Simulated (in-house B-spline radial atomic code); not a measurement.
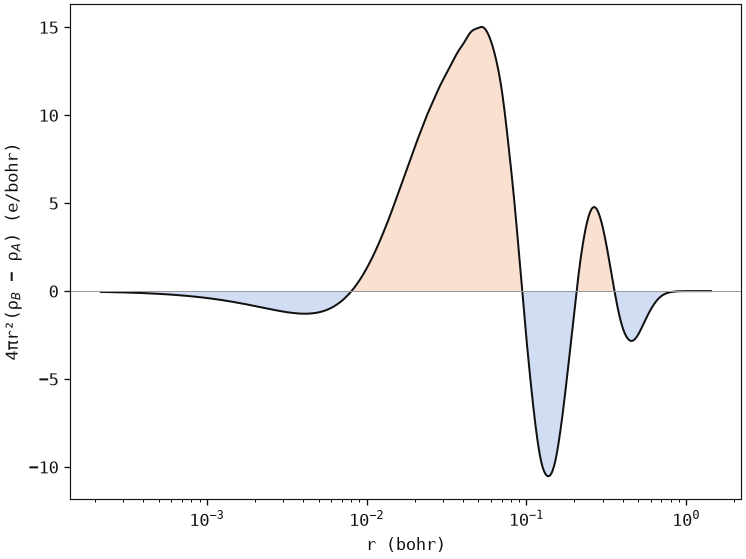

The uranium ion U⁷⁴⁺ was computed in two configurations: [He] 2s2 2p5 3s2 3p6 5f1 (open shells shared over both j by 2j + 1); [Ne] 3s1 3p6 4d1 (open shells shared over both j by 2j + 1). Level of theory: Dirac-Hartree-Fock, average of configuration, Fermi nucleus, basis-set limit. Computed with an in-house B-spline radial code.

The plot shows the radial density of run B less that of run A; on the logarithmic r axis, areas aren't charges.

Which run is A and which is B? Where does the charge move?

Answer. A is [He] 2s2 2p5 3s2 3p6 5f1 (open shells shared over both j by 2j + 1); B is [Ne] 3s1 3p6 4d1 (open shells shared over both j by 2j + 1). B holds 1.3 electrons more than A where the difference is positive (most at r = 0.052 bohr) and 1.3 electrons fewer where it is negative (most at r = 0.14 bohr), with no net change. The energy of B less that of A is −15.69 keV.

Of two timed runs behind this, the shorter took 0.3 s of wall time and the longer 0.32 s, on one thread (processor not recorded).
